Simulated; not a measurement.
## Errors in the atomisation enthalpy at 298 K

10 molecules with nitrogen; the atomisation enthalpy at 298 K in kJ/mol, computed less measured. Shapes, held fixed at every level: PBE0-D4/def2-TZVP. Flexible molecules stand in one conformer, not always the lowest. Thermal terms are harmonic and unscaled (PBE0-D4/def2-TZVP); the spin-orbit lowering of the free atoms is taken from their spectra. Programs: an electronic-structure code. Measured values: Active Thermochemical Tables, CRC Handbook of Chemistry and Physics.

Levels: A = HF/def2-SVP; B = BHLYP-D4/def2-TZVPP; C = MP2/def2-SVP.

| molecule | from tabulated heats | A | B | C |
| --- | --- | --- | --- | --- |
| N2O (nitrous oxide) | 1112 | -774 | -153 | -29 |
| CHNS (SMILES N=C=S) | 1557 | -638 | -96 | -73 |
| HNO3 (peroxynitrous acid) | 1451 | -1059 | -234 | -118 |
| C2H3N (isocyanomethane) | 2397 | -731 | -102 | -98 |
| C2H5NO (acetamide) | 3484 | -1064 | -135 | -144 |
| C3H4N2 (imidazole) | 3835 | -1240 | -156 | -117 |
| C2H8N2 (ethylenediamine) | 4141 | -1281 | -120 | -245 |
| C2H8N2 (1,2-dimethylhydrazine) | 4030 | -1278 | -122 | -246 |
| C4H7NO (2-methyloxazoline) | 5246 | -1528 | -198 | -183 |
| C6H8N2 (SMILES N#CCCCCC#N) | 6841 | -1954 | -256 | -180 |

(1) Which level does best on this set, which worst, and which err to one side?

Results:

(1) 
| level | kind | mean error | mean absolute error | worst case |
| --- | --- | --- | --- | --- |
| HF/def2-SVP | Hartree–Fock | -1154.7 | 1154.7 | C6H8N2 |
| BHLYP-D4/def2-TZVPP | global hybrid | -157.2 | 157.2 | C6H8N2 |
| MP2/def2-SVP | perturbation theory | -143.3 | 143.3 | C2H8N2 (1,2-dimethylhydrazine) |

On this set MP2/def2-SVP has the smallest mean absolute error and HF/def2-SVP the largest. HF/def2-SVP is too low in 10 of 10; BHLYP-D4/def2-TZVPP is too low in 10 of 10; MP2/def2-SVP is too low in 10 of 10. Heats of the atoms come from ATcT where it has them. The levels differ in basis as well as in method. The tabulated value of C2H3N is in doubt (older tables, estimates, or at odds with other calculations) and kept here. Over the 9 molecules whose values aren't doubted the mean absolute errors are A 1201.8; B 163.3; C 148.3. For HF/def2-SVP the error tends to grow with the atomisation enthalpy. Hartree–Fock lacks correlation and underbinds. Correlated wave functions converge slowly with the basis. The set is small.

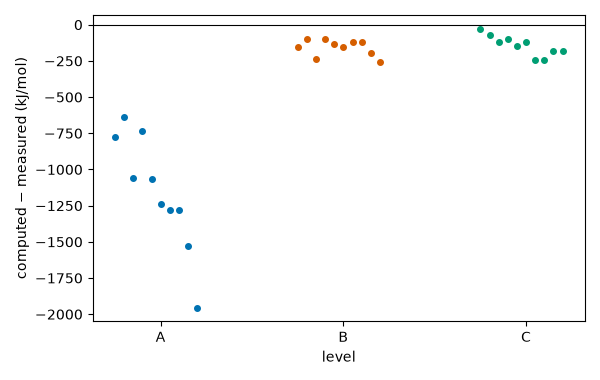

Errors of each level, one point a molecule.

Timing: 30 timed runs behind this (inputs of 3 to 16 atoms) needed 0.4 s to 3.5 min of wall time each (median 2.9 s), on 2 to 4 threads of various AMD EPYC, Arm Neoverse and Intel Xeon processors (where recorded), plus one NVIDIA H100 GPU for 3 of the runs. Of these: BHLYP-D4/def2-TZVPP single point (10 runs), 0.4 to 4.4 s each on 2 to 4 threads, plus one NVIDIA H100 GPU for one of the runs; PBE0-D4/def2-TZVP vibrational analysis (10 runs), 8 s to 3.5 min each on 2 to 4 threads, plus one NVIDIA H100 GPU for one of the runs. Launch command of the longest: `dft run in.yaml --threads 4 --pin off --events-out ev --progress --plain --max-ram 10444MiB`. This isn't a like-for-like benchmark. Some hosts and some GPUs were shared with other jobs. The program was a development build.
